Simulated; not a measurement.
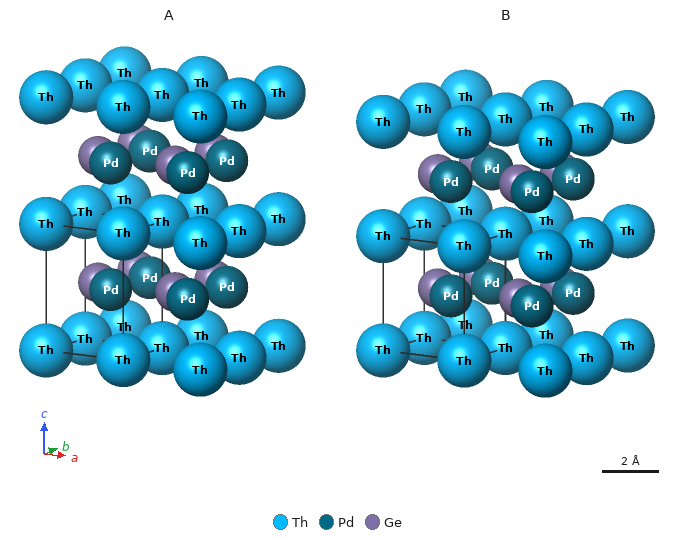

Two geometries of solid ThGePd (built on the BaPtSb type) (coarse preliminary run), drawn at one scale. One is the start of a relaxation, the other its converged end. Style: spheres-only. Shown: the cell of the calculation, repeated 2 × 2 × 2 with one cell outlined, slightly off an axis.

Theory: DFT LDA, scalar-relativistic, plane waves, PAW. Set-up: plane-wave cutoff 420 eV; k-point mesh 6 × 6 × 4; occupations gaussian; smearing width 0.05 eV; no spin polarisation; cell relaxed at fixed volume; force threshold 0.04 eV/Å; at most 40 steps.

> Which geometry has the lower energy?

Structure B is the relaxed one. The energy falls by 75.8 meV per atom in 3 accepted moves (4 points after the start). All forces vanish by symmetry, so only the cell relaxes. Pressure: −9.90 GPa at the start and −12.99 GPa at the end. At 1 point the geometry stayed and the basis and grid were re-selected for the new cell (energy shift of 0.2 meV per atom at most each time). The atoms keep their places relative to the cell (all moves are under 0.005 Å). The drawn cell changes at constant volume: a = b 4.231 → 4.453 Å (+5.2 %), c 4.557 → 4.115 Å (−9.7 %). Near-neighbour distances that change, for instance: Ge–Pd 2.443 → 2.571 Å, Ge–Th 3.341 → 3.293 Å, Pd–Th 3.341 → 3.293 Å. The space group stays P-6m2 (No. 187).

Cost: the LDA fixed-volume relaxation behind this (3 atoms in its input) needed 11 s on 4 threads (processor not recorded). The program was a development build.
